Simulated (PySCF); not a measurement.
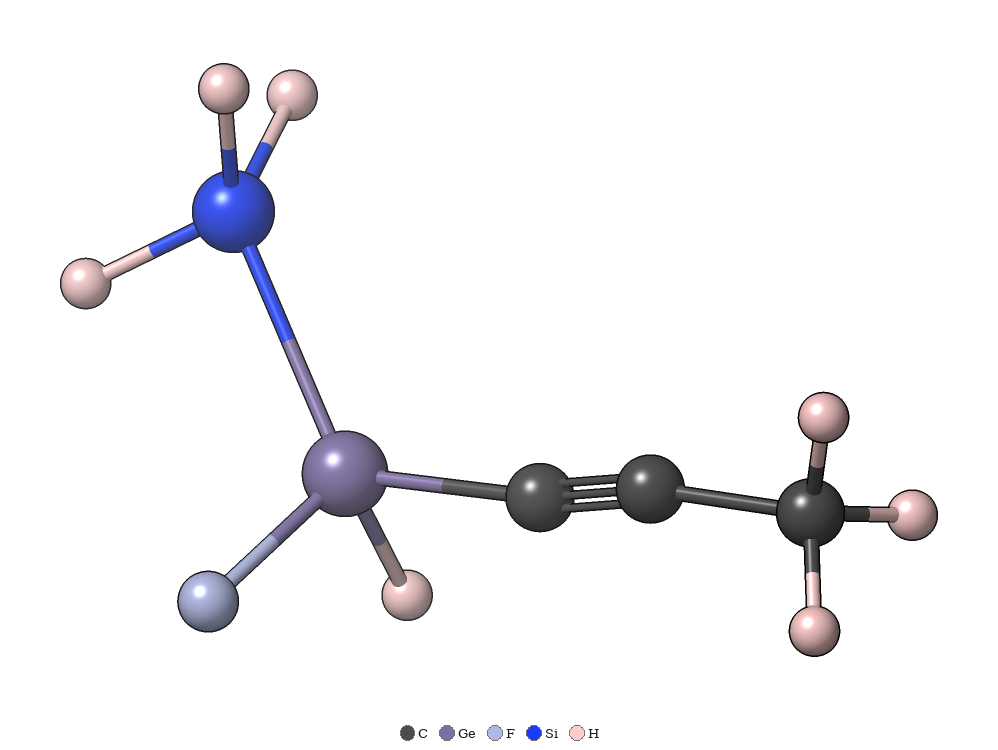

A ball-and-stick model of a molecule.

Geometry: a frame of a GFN2-xTB molecular-dynamics simulation, not a minimum.

Describe the molecule.

The molecule is C3H7FGeSi. As SMILES it reads `CC#[C][Ge@@H]([F])[SiH3]`. Among its groups: alkyne, Si–H bond. Coordination, clear cases only: 1 C tetrahedral.

Run time: the PBE0/pcSseg-1 NMR shielding run behind this (13 atoms in its input) took 60 s of wall time on one thread (processor not recorded).
